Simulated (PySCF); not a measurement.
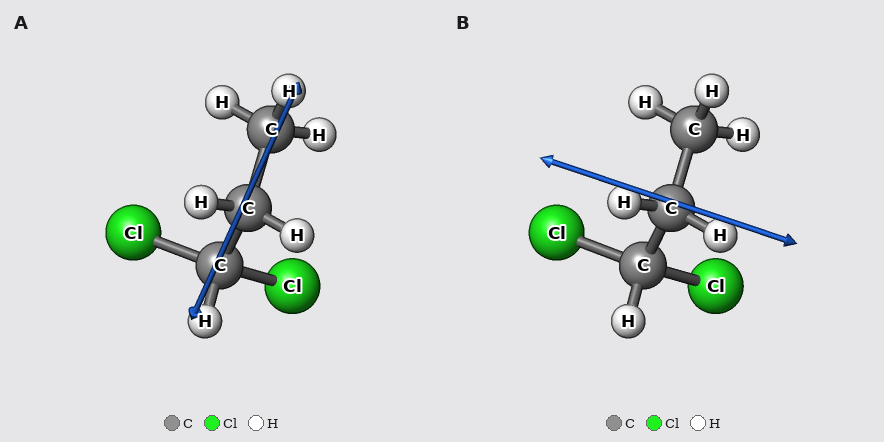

The double arrows show the directions of two transition dipoles from the ground state (lengths mean nothing). The geometry was computed by an optimisation with PBE0-D3(BJ)/def2-SVP. No frequency run is at hand to confirm it as a minimum. Properties computed with TDDFT PBE0/def2-TZVPD, vertical, gas phase, core orbitals frozen in the response (PySCF 2.14.0).

One belongs to singlet state 2 and one to singlet state 5. Which is which?

Answer. A: state 5, 7.72 eV (161 nm), oscillator strength 0.024, mainly HOMO → LUMO+1 (weight 0.92).
B: state 2, 6.89 eV (180 nm), oscillator strength 0.022, mainly HOMO−1 → LUMO (weight 0.92).

Time and hardware: the TDDFT PBE0/def2-TZVPD run behind this (11 atoms in its input) took 37 s (wall time) on one thread of Arm Neoverse V2, with a peak memory of 0.98 GiB. The host was shared, so the time is rough.
